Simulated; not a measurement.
# C3H12OSi2: molecular dynamics

The plan is to follow the molecule's vibrations and see whether its bonds hold. The start is relaxed first. Runs: 250 steps of 0.5 fs under a Langevin thermostat at 100 K; 250 steps of 0.25 fs at constant energy, with velocities drawn for 400 K. SMILES of the start: C[Si](C)(C)O[SiH3].

All numbers below are computed with an electronic-structure code (RKS r2SCANh/STO-3G).

### 1 The starting structure

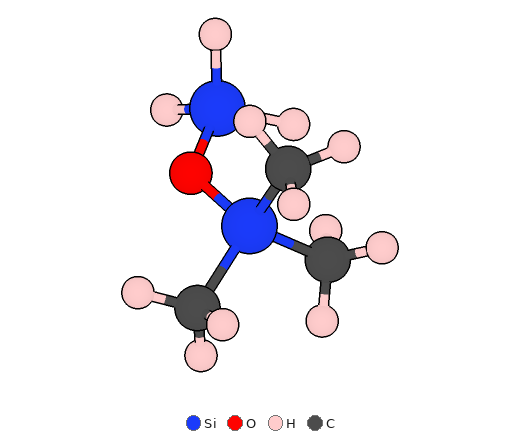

The starting structure, seen from a free direction (silicon blue, oxygen red, hydrogen pink, carbon dark grey).

Its coordinates follow in the input file.

### 2 Relaxing the start

File input.yaml:

```yaml
crystal:
  periodic: [false, false, false]
  atoms:
    - { symbol: Si, position_ang: [0.0, 0.0, 0.0] }
    - { symbol: O, position_ang: [0.0, 0.0, 1.68] }
    - { symbol: Si, position_ang: [-1.3147, -0.4067, 2.6436] }
    - { symbol: H, position_ang: [-2.239, -1.2403, 1.8804] }
    - { symbol: H, position_ang: [-0.8506, -1.1432, 3.8157] }
    - { symbol: H, position_ang: [-1.9987, 0.8095, 3.0733] }
    - { symbol: C, position_ang: [1.7634, 0.0, -0.6227] }
    - { symbol: H, position_ang: [2.1111, -1.0463, -0.7509] }
    - { symbol: H, position_ang: [1.8119, 0.5276, -1.5981] }
    - { symbol: H, position_ang: [2.4154, 0.5187, 0.1108] }
    - { symbol: C, position_ang: [-0.8808, 1.5259, -0.6227] }
    - { symbol: H, position_ang: [-1.9334, 1.2723, -0.8671] }
    - { symbol: H, position_ang: [-0.8624, 2.3106, 0.1622] }
    - { symbol: H, position_ang: [-0.3704, 1.9025, -1.5336] }
    - { symbol: C, position_ang: [-0.8808, -1.5259, -0.6227] }
    - { symbol: H, position_ang: [-1.3804, -2.0377, 0.2261] }
    - { symbol: H, position_ang: [-1.6409, -1.2332, -1.3768] }
    - { symbol: H, position_ang: [-0.1449, -2.2146, -1.0879] }
basis:
  gaussian: { orbitals: STO-3G }
hamiltonian:
  xc: r2scanh
relax:
  f_tol: 0.02
  max_steps: 40
```

On the command line:

```
$ dft run input.yaml --threads 1 --pin off --max-ram 2048MiB --backend cpu --events-out ev --progress --plain --runs-dir out
```

What it wrote, shortened:

```text
Warning: RAYON_NUM_THREADS=1 ignored (pool sized by the plan → 1); use --threads N
[...]
Functional definition: r2SCANh
[...]
703 factors; integrals over basis functions are off by at most 1.1e-5 eV
[...]
mean field -20858.26258199 eV, -766.5270116501 hartree, gradient 2.7e-5 eV, S^2 0.000000; 0 other end points of the search recorded, 0 dependent functions left out
[...]
reference -20858.26258971 eV, -766.5270119337 hartree; 33, 33 occupied and 17, 17 virtual orbitals, 703 factors
relax step   1: F+E_penalty+E_count = -20858.26258199 eV  Δ(F+E_penalty+E_count) = +0.000e0 eV  max|allowed force component| = 8.550e-1 eV/Å  Δτ_max = 0.0000 Å  (21 SCF iters, accepted)
[...]
relax step   4: F+E_penalty+E_count = -20858.52772846 eV  Δ(F+E_penalty+E_count) = -3.990e-2 eV  max|allowed force component| = 1.726e-1 eV/Å  Δτ_max = 0.2000 Å  (23 SCF iters, accepted)
[...]
relax step   7: F+E_penalty+E_count = -20858.57299196 eV  Δ(F+E_penalty+E_count) = -1.367e-2 eV  max|allowed force component| = 8.273e-2 eV/Å  Δτ_max = 0.1760 Å  (23 SCF iters, accepted)
[...]
relax step  10: F+E_penalty+E_count = -20858.58622685 eV  Δ(F+E_penalty+E_count) = -9.057e-3 eV  max|allowed force component| = 4.223e-2 eV/Å  Δτ_max = 0.0757 Å  (23 SCF iters, accepted)
[...]
relax step  11: F+E_penalty+E_count = -20858.59119549 eV  Δ(F+E_penalty+E_count) = -4.969e-3 eV  max|allowed force component| = 2.764e-2 eV/Å  Δτ_max = 0.1000 Å  (22 SCF iters, accepted)
[...]
relax step  12: F+E_penalty+E_count = -20858.58745941 eV  Δ(F+E_penalty+E_count) = +3.736e-3 eV  max|allowed force component| = 4.527e-1 eV/Å  Δτ_max = 0.1463 Å  (22 SCF iters, rejected (line search))
[...]
705 factors; integrals over basis functions are off by at most 3.6e-5 eV
[...]
mean field -20858.59401473 eV, -766.5391915785 hartree, gradient 9.0e-6 eV, S^2 0.000000; 0 other end points of the search recorded, 0 dependent functions left out
[...]
```

### 3 The log goes on: start relaxed

The log, continued, shortened:

```text
reference -20858.59402241 eV, -766.5391918609 hartree; 33, 33 occupied and 17, 17 virtual orbitals, 705 factors
relax step  13: F+E_penalty+E_count = -20858.59401473 eV  Δ(F+E_penalty+E_count) = -2.819e-3 eV  max|allowed force component| = 3.948e-2 eV/Å  Δτ_max = 0.0732 Å  (22 SCF iters, accepted)
[...]
relax step  15: F+E_penalty+E_count = -20858.59702183 eV  Δ(F+E_penalty+E_count) = -1.272e-3 eV  max|allowed force component| = 1.368e-1 eV/Å  Δτ_max = 0.0575 Å  (23 SCF iters, accepted)
[...]
relax step  17: F+E_penalty+E_count = -20858.58589706 eV  Δ(F+E_penalty+E_count) = +1.242e-2 eV  max|allowed force component| = 2.686e-1 eV/Å  Δτ_max = 0.0433 Å  (24 SCF iters, rejected (line search))
[...]
relax step  19: F+E_penalty+E_count = -20858.59931447 eV  Δ(F+E_penalty+E_count) = -4.946e-4 eV  max|allowed force component| = 1.762e-2 eV/Å  Δτ_max = 0.0474 Å  (23 SCF iters, accepted)
[...]
Atom 8 at     1.762599     0.206435    -1.695669 Å, force     0.000417     0.000437     0.000209 eV/Å
Atom 9 at     2.252926     0.912305    -0.154211 Å, force    -0.000971    -0.000586     0.000361 eV/Å
Atom 10 at    -0.968853     1.449560    -0.356495 Å, force    -0.001305     0.000240    -0.001175 eV/Å
Atom 11 at    -2.028281     1.348232    -0.107495 Å, force    -0.000379     0.001327    -0.000336 eV/Å
Atom 12 at    -0.577234     2.306876     0.197002 Å, force     0.000567    -0.002140    -0.000013 eV/Å
Atom 13 at    -0.904720     1.688572    -1.421246 Å, force    -0.000118     0.000101     0.000403 eV/Å
Atom 14 at    -0.839947    -1.551478    -0.859024 Å, force    -0.007943    -0.011438    -0.008563 eV/Å
Atom 15 at    -1.885172    -1.662757    -0.558668 Å, force     0.016565     0.000516    -0.006544 eV/Å
Atom 16 at    -0.823771    -1.398370    -1.941641 Å, force    -0.001715    -0.004522     0.017222 eV/Å
Atom 17 at    -0.331681    -2.497141    -0.652069 Å, force    -0.009620     0.016452    -0.003480 eV/Å
Dipole moment:    -0.106665     0.035609    -0.114322 e Å
```

Wall time 62 s (1 thread of AMD EPYC 9R45 (Zen 5), shared host); peak memory 0.19 GiB.

Relaxation path:

```
step  energy from step 1 (eV)  largest force component (eV/Å)
   1                   0.0000                          0.8550
   2                  -0.1989                          0.3394
   3                  -0.2252                          0.1484
   4                  -0.2651                          0.1726
   5                  -0.2841                          0.3198
   6                  -0.2967                          0.2265
   7                  -0.3104                          0.0827
   8                  -0.3146                          0.2107
  9x                  -0.2947                          0.7523
  10                  -0.3236                          0.0422
  11                  -0.3286                          0.0276
 12x                  -0.3249                          0.4527
  13                  -0.3314                          0.0395
  14                  -0.3332                          0.1221
  15                  -0.3344                          0.1368
  16                  -0.3357                          0.0706
 17x                  -0.3233                          0.2686
  18                  -0.3362                          0.0069
  19                  -0.3367                          0.0176
  20                  -0.3369                          0.0728
  21                  -0.3371                          0.0172
```

Step 1 is the start. 3 steps were tried and not accepted (9, 12, 17; marked x where the table lists them).

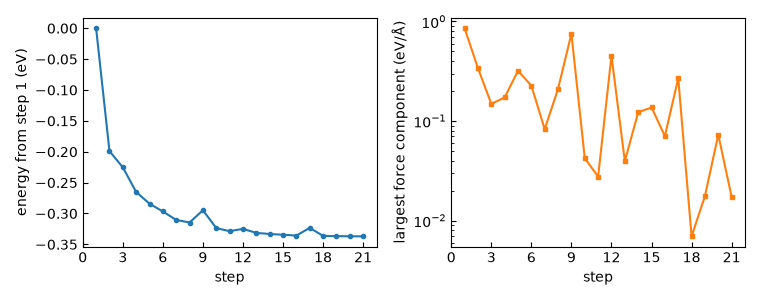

Energy and largest force along the relaxation.

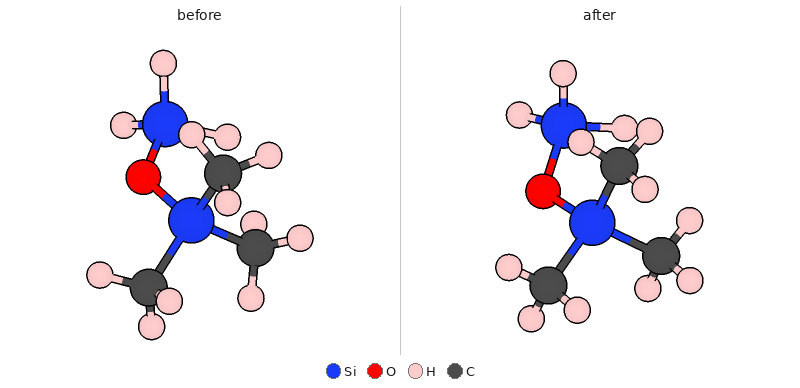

Before and after, at one scale.

After: Bond lengths (14 of 17 bonds, heavy atoms first): Si1–O2 1.690 Å, O2–Si3 1.691 Å, Si1–C7 1.869 Å, Si1–C11 1.877 Å, Si1–C15 1.876 Å, Si3–H4 1.450 Å, Si3–H5 1.443 Å, Si3–H6 1.449 Å, C7–H8 1.093 Å, C7–H9 1.093 Å, C7–H10 1.093 Å, C11–H12 1.093 Å, C11–H13 1.093 Å, C11–H14 1.093 Å. Angles (14 of 31 angles, heavy atoms first): Si1–O2–Si3 118.2°, O2–Si1–C7 105.4°, O2–Si1–C11 112.4°, O2–Si1–C15 111.3°, C7–Si1–C11 109.7°, C7–Si1–C15 109.5°, C11–Si1–C15 108.5°, O2–Si3–H4 113.1°, O2–Si3–H5 106.5°, O2–Si3–H6 112.1°, Si1–C7–H8 111.3°, Si1–C7–H9 111.0°, Si1–C7–H10 111.4°, Si1–C11–H12 112.1°.

### 4 Run 1

250 steps of 0.5 fs under a Langevin thermostat at 100 K, from the relaxed start.

File input.yaml:

```yaml
crystal:
  periodic: [false, false, false]
  atoms:
    - { symbol: Si, position_ang: [-0.003653, -0.116872, 0.014201] }
    - { symbol: O, position_ang: [0.139665, -0.408611, 1.672848] }
    - { symbol: Si, position_ang: [-1.263582, -0.375028, 2.615402] }
    - { symbol: H, position_ang: [-2.329885, -1.196658, 2.076847] }
    - { symbol: H, position_ang: [-0.895693, -0.879429, 3.916424] }
    - { symbol: H, position_ang: [-1.785128, 0.968667, 2.767841] }
    - { symbol: C, position_ang: [1.74804, 0.058502, -0.612821] }
    - { symbol: H, position_ang: [2.33917, -0.833608, -0.391624] }
    - { symbol: H, position_ang: [1.762599, 0.206435, -1.695669] }
    - { symbol: H, position_ang: [2.252926, 0.912305, -0.154211] }
    - { symbol: C, position_ang: [-0.968853, 1.44956, -0.356495] }
    - { symbol: H, position_ang: [-2.028281, 1.348232, -0.107495] }
    - { symbol: H, position_ang: [-0.577234, 2.306876, 0.197002] }
    - { symbol: H, position_ang: [-0.90472, 1.688572, -1.421246] }
    - { symbol: C, position_ang: [-0.839947, -1.551478, -0.859024] }
    - { symbol: H, position_ang: [-1.885172, -1.662757, -0.558668] }
    - { symbol: H, position_ang: [-0.823771, -1.39837, -1.941641] }
    - { symbol: H, position_ang: [-0.331681, -2.497141, -0.652069] }
basis:
  gaussian: { orbitals: STO-3G }
hamiltonian:
  xc: r2scanh
md:
  timestep: 0.5
  n_steps: 250
  ensemble: nvt_langevin
  temperature: 100.0
  initial_velocities: maxwell_boltzmann
  seed: 103292
  friction: 0.05
```

On the command line:

```
$ dft run input.yaml --threads 1 --pin off --max-ram 2048MiB --backend cpu --events-out ev --progress --plain --runs-dir out
```

What it wrote, shortened:

```text
Warning: RAYON_NUM_THREADS=1 ignored (pool sized by the plan → 1); use --threads N
[...]
[... 1 set-up line as earlier in the session ...]
[...]
706 factors; integrals over basis functions are off by at most 1.6e-5 eV
[...]
mean field -20858.59967751 eV, -766.5393996819 hartree, gradient 2.0e-5 eV, S^2 0.000000; 0 other end points of the search recorded, 0 dependent functions left out
[...]
reference -20858.59968521 eV, -766.5393999648 hartree; 33, 33 occupied and 17, 17 virtual orbitals, 706 factors
md step     0: t =     0.00 fs  T =    94.4 K  F+E_penalty+E_count = -20858.59967751 eV  E_kin = 0.219742 eV  (21 SCF iters)
[...]
md step    31: t =    15.50 fs  T =    70.8 K  F+E_penalty+E_count = -20858.43510200 eV  E_kin = 0.164757 eV  (19 SCF iters)
[...]
md step    62: t =    31.00 fs  T =   103.5 K  F+E_penalty+E_count = -20858.44503843 eV  E_kin = 0.240722 eV  (20 SCF iters)
[...]
md step    93: t =    46.50 fs  T =   110.2 K  F+E_penalty+E_count = -20858.37989448 eV  E_kin = 0.256441 eV  (20 SCF iters)
[...]
md step   123: t =    61.50 fs  T =    96.2 K  F+E_penalty+E_count = -20858.37519752 eV  E_kin = 0.223886 eV  (25 SCF iters)
md step   124: t =    62.00 fs  T =    98.9 K  F+E_penalty+E_count = -20858.37134342 eV  E_kin = 0.230152 eV  (25 SCF iters)
```

### 5 More of the same log: dynamics from the start

The log, continued, shortened:

```text
md step   125: t =    62.50 fs  T =   100.6 K  F+E_penalty+E_count = -20858.36099670 eV  E_kin = 0.234135 eV  (25 SCF iters)
[...]
md step   156: t =    78.00 fs  T =   116.3 K  F+E_penalty+E_count = -20858.41480517 eV  E_kin = 0.270484 eV  (20 SCF iters)
[...]
md step   187: t =    93.50 fs  T =    97.3 K  F+E_penalty+E_count = -20858.43841798 eV  E_kin = 0.226485 eV  (20 SCF iters)
[...]
md step   218: t =   109.00 fs  T =    77.9 K  F+E_penalty+E_count = -20858.37107659 eV  E_kin = 0.181358 eV  (19 SCF iters)
[...]
md step   249: t =   124.50 fs  T =    73.3 K  F+E_penalty+E_count = -20858.48067888 eV  E_kin = 0.170440 eV  (19 SCF iters)
[...]
md step   250: t =   125.00 fs  T =    81.0 K  F+E_penalty+E_count = -20858.47982609 eV  E_kin = 0.188498 eV  (22 SCF iters)
Total energy: -20858.47983382 eV, -766.5349955075 hartree
[...]
Atom 8 at     1.857679     0.087596    -1.561662 Å, force    -0.153793     0.182277    -0.183244 eV/Å
Atom 9 at     2.313116     0.859509    -0.069473 Å, force     0.378184     0.656522     0.385786 eV/Å
Atom 10 at    -0.929928     1.329377    -0.348350 Å, force    -0.618168    -0.296611    -1.083221 eV/Å
Atom 11 at    -1.969406     1.218438    -0.012563 Å, force     0.170417     0.123333     0.069077 eV/Å
Atom 12 at    -0.533671     2.243160     0.064416 Å, force     0.223236     0.478619     0.440244 eV/Å
Atom 13 at    -0.993414     1.495634    -1.449394 Å, force     0.237420    -0.369566     0.786204 eV/Å
Atom 14 at    -0.650675    -1.615770    -0.878584 Å, force     0.055435    -0.260642     0.132645 eV/Å
Atom 15 at    -1.698701    -1.776209    -0.636488 Å, force    -0.212708    -0.153198     0.020824 eV/Å
Atom 16 at    -0.589148    -1.420063    -1.951293 Å, force     0.016530     0.148475     0.003481 eV/Å
Atom 17 at    -0.107515    -2.547561    -0.697966 Å, force    -0.091313    -0.008966     0.068867 eV/Å
Dipole moment:    -0.120874     0.064739    -0.102174 e Å
```

Run time: 11 min. Hardware: 1 thread of AMD EPYC 9R45 (Zen 5), shared host; peak memory 0.18 GiB.

### 6 The trajectory

The trajectory, every 18 steps (energies from step 0):

```
time (fs)  T (K)  potential energy change (meV/atom)
      0.0     94                                 0.0
      9.0     69                                 6.9
     18.0     76                                 8.5
     27.0    104                                 6.3
     36.0     94                                10.8
     45.0    133                                 9.9
     54.0    100                                12.4
     63.0    103                                14.0
     72.0    112                                12.5
     81.0     89                                12.6
     90.0    115                                11.2
     99.0     60                                10.2
    108.0     71                                12.1
    117.0    105                                13.4
    125.0     81                                 6.7
```

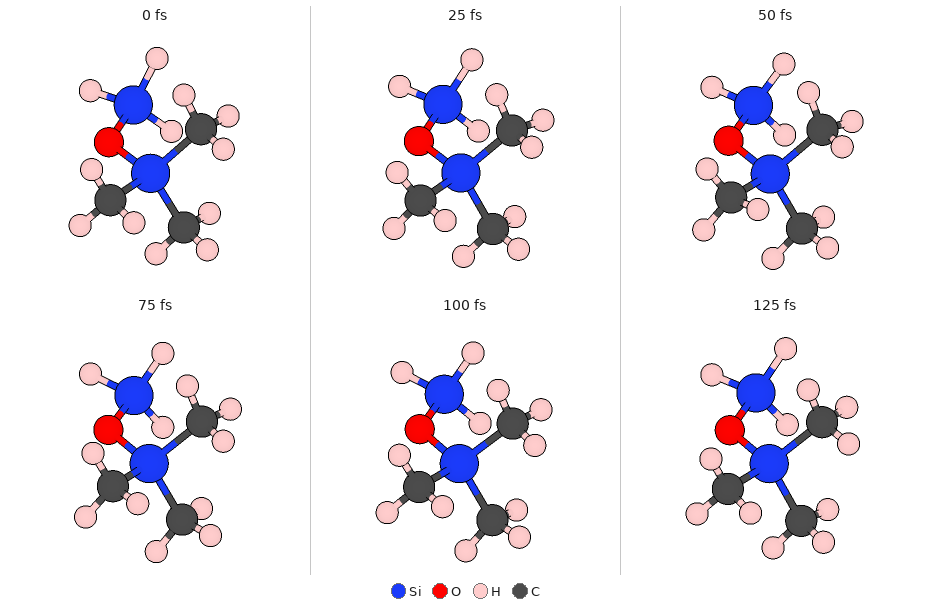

Six frames of the run, seen from a free direction. Sticks join atoms within a bonding distance in each frame.

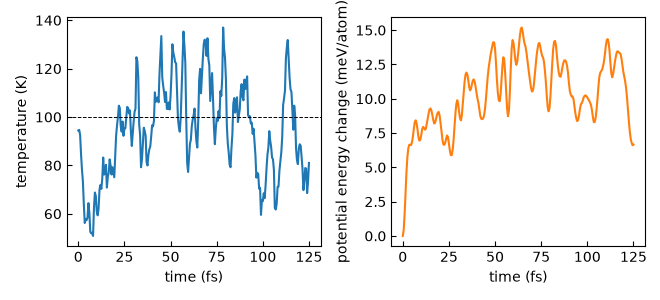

Time series of the run, each on its own scale. The dashed line is the set temperature.

### 7 Snapshots as a file

Extended XYZ, with forces in eV/Å:

```xyz
18
time_fs=21.0 T=97 dE=0.1367
Si   -0.011   -0.104    0.006    0.200   -1.130    0.357
O     0.138   -0.384    1.674    0.296   -0.148   -0.412
Si   -1.247   -0.358    2.618   -0.910   -0.979    0.602
H    -2.332   -1.268    2.176    0.598    0.530   -0.014
H    -0.906   -0.851    3.967    0.015    0.563   -0.690
H    -1.797    0.980    2.632   -0.080    0.055    0.269
C     1.754    0.035   -0.607   -0.042   -0.539   -0.035
H     2.302   -0.920   -0.467   -0.293    0.672    0.172
H     1.734    0.207   -1.682    0.122    0.232   -0.214
H     2.302    0.851   -0.127    0.055   -0.152   -0.058
C    -1.016    1.398   -0.360    0.915    0.994   -0.378
H    -2.075    1.274   -0.240   -0.748   -0.177    0.341
H    -0.667    2.226    0.272   -0.327   -0.003   -0.173
H    -0.859    1.695   -1.401    0.054    0.063    0.042
C    -0.803   -1.568   -0.874    0.001   -0.196    0.265
H    -1.821   -1.784   -0.535    0.059    0.142    0.052
H    -0.854   -1.416   -1.954    0.091    0.099   -0.038
H    -0.214   -2.472   -0.695   -0.005   -0.026   -0.088
18
time_fs=41.5 T=110 dE=0.1659
Si    0.025   -0.153    0.028   -0.470   -0.035   -0.802
O     0.171   -0.407    1.666   -0.141    0.131    1.129
Si   -1.248   -0.384    2.608    0.210   -0.859   -1.135
H    -2.119   -1.433    2.085   -0.185    0.441    0.182
H    -0.896   -0.768    3.922    0.321   -0.096    0.789
H    -1.921    0.887    2.664   -0.141    0.178   -0.123
C     1.757    0.088   -0.612   -0.332   -0.562   -0.590
H     2.331   -0.858   -0.611   -0.206    0.666   -0.019
H     1.701    0.485   -1.636    0.232   -0.234    0.188
H     2.250    0.828   -0.003    0.599    0.313    0.321
C    -1.019    1.394   -0.338    0.771   -0.720   -0.921
H    -2.067    1.142   -0.267   -0.614    0.121    0.216
H    -0.790    2.240    0.303   -0.013    0.108    0.223
H    -0.846    1.704   -1.382   -0.017   -0.022    0.369
C    -0.769   -1.637   -0.855   -0.223    0.298    0.768
H    -1.760   -1.834   -0.432   -0.063    0.140   -0.168
H    -0.900   -1.390   -1.908    0.059   -0.259   -0.178
H    -0.222   -2.582   -0.738    0.214    0.389   -0.251
18
time_fs=62.5 T=101 dE=0.2387
Si    0.041   -0.186    0.048   -0.216    1.217   -0.261
O     0.186   -0.398    1.733    0.096   -0.388   -0.322
Si   -1.245   -0.438    2.645    0.491   -0.019   -0.044
H    -2.225   -1.362    2.140   -0.064   -0.410    0.074
H    -0.898   -0.689    4.035   -0.025   -0.164   -0.360
H    -1.876    0.830    2.577   -0.409    0.778    0.104
C     1.781    0.180   -0.616   -0.562   -1.145    1.295
H     2.356   -0.759   -0.566    0.079    0.454   -0.416
H     1.717    0.553   -1.630    0.210    0.044   -0.397
H     2.291    0.906    0.024   -0.070    0.065   -0.183
C    -0.990    1.368   -0.329   -0.139   -1.262    1.475
H    -2.061    1.171   -0.166    0.337    0.341    0.157
H    -0.638    2.190    0.306   -0.354    0.032   -0.273
H    -0.875    1.613   -1.357    0.251    0.555   -1.226
C    -0.751   -1.629   -0.872   -1.152    1.072    0.484
H    -1.757   -1.875   -0.496    0.481   -0.063    0.291
H    -0.925   -1.420   -1.920    0.379    0.335   -0.442
H    -0.122   -2.477   -0.801    0.665   -1.442    0.043
18
time_fs=83.5 T=93 dE=0.2375
Si    0.056   -0.191    0.077   -0.517    0.004    0.632
O     0.189   -0.412    1.760   -0.293   -0.029   -0.451
Si   -1.247   -0.440    2.658   -0.773   -0.298    0.249
H    -2.251   -1.441    2.244    0.553    0.423   -0.083
H    -0.821   -0.849    3.981   -0.110    0.296   -0.028
H    -1.973    0.847    2.691    0.517   -0.506    0.038
C     1.758    0.129   -0.538   -0.097    1.047    0.047
H     2.420   -0.707   -0.448    0.532   -0.766   -0.177
H     1.650    0.436   -1.581    0.470   -0.105   -0.042
H     2.207    0.959    0.022   -0.078   -0.107   -0.229
C    -0.939    1.316   -0.367   -0.438    0.674    0.339
H    -2.015    1.198   -0.159    0.393    0.105    0.173
H    -0.554    2.195    0.203   -0.490   -0.493   -0.734
H    -0.876    1.496   -1.450    0.257    0.216    0.327
C    -0.710   -1.611   -0.846   -0.703    1.308   -1.845
H    -1.720   -1.874   -0.548   -0.113   -0.183    0.410
H    -0.803   -1.322   -1.929    0.175   -0.114    1.117
H    -0.084   -2.465   -0.847    0.715   -1.470    0.257
18
time_fs=104.0 T=90 dE=0.1493
Si    0.080   -0.199    0.111    0.052   -0.257   -0.733
O     0.160   -0.404    1.770    0.508   -0.309    0.195
Si   -1.244   -0.425    2.687   -0.903    0.589   -0.684
H    -2.249   -1.335    2.141    0.230    0.060    0.246
H    -0.926   -0.746    4.038    0.240   -0.320    0.395
H    -1.855    0.900    2.703    0.053   -0.216    0.011
C     1.845    0.061   -0.501   -0.614   -0.205    0.034
H     2.465   -0.822   -0.332    0.108    0.157    0.239
H     1.882    0.265   -1.570   -0.257   -0.035   -0.219
H     2.269    0.932   -0.017    0.436    0.097    0.341
C    -0.943    1.286   -0.359   -0.122    0.744   -0.698
H    -2.014    1.252   -0.125    0.205   -0.301    0.139
H    -0.548    2.198    0.096   -0.005    0.060    0.022
H    -0.877    1.429   -1.454    0.018   -0.055    0.477
C    -0.684   -1.614   -0.865    0.384    0.765   -1.293
H    -1.695   -1.836   -0.577   -0.731   -0.150    0.324
H    -0.727   -1.289   -1.934   -0.014   -0.155    0.884
H    -0.129   -2.539   -0.879    0.414   -0.468    0.321
18
time_fs=125.0 T=81 dE=0.1199
Si    0.073   -0.197    0.099   -0.058    0.194    0.123
O     0.135   -0.456    1.783   -0.129    0.332   -0.439
Si   -1.298   -0.403    2.695    0.542   -0.691   -0.122
H    -2.214   -1.398    2.192   -0.280   -0.035    0.020
H    -0.878   -0.775    4.020   -0.065   -0.008    0.133
H    -1.996    0.850    2.789   -0.022    0.369   -0.185
C     1.829   -0.007   -0.477   -0.054   -0.390   -0.543
H     2.450   -0.872   -0.263    0.061   -0.271    0.373
H     1.858    0.088   -1.562   -0.154    0.182   -0.183
H     2.313    0.860   -0.070    0.378    0.656    0.386
C    -0.930    1.329   -0.348   -0.618   -0.297   -1.083
H    -1.969    1.218   -0.013    0.170    0.123    0.069
H    -0.534    2.243    0.064    0.223    0.479    0.440
H    -0.993    1.496   -1.449    0.237   -0.370    0.786
C    -0.651   -1.616   -0.879    0.055   -0.261    0.133
H    -1.699   -1.776   -0.636   -0.213   -0.153    0.021
H    -0.589   -1.420   -1.951    0.017    0.148    0.004
H    -0.107   -2.548   -0.698   -0.091   -0.009    0.069
```

Reading of run 1. Against a set 100 K the second half averages 97 K with a spread of 19 K. The bonding pattern survives the run.

[end of part 1 of 2]
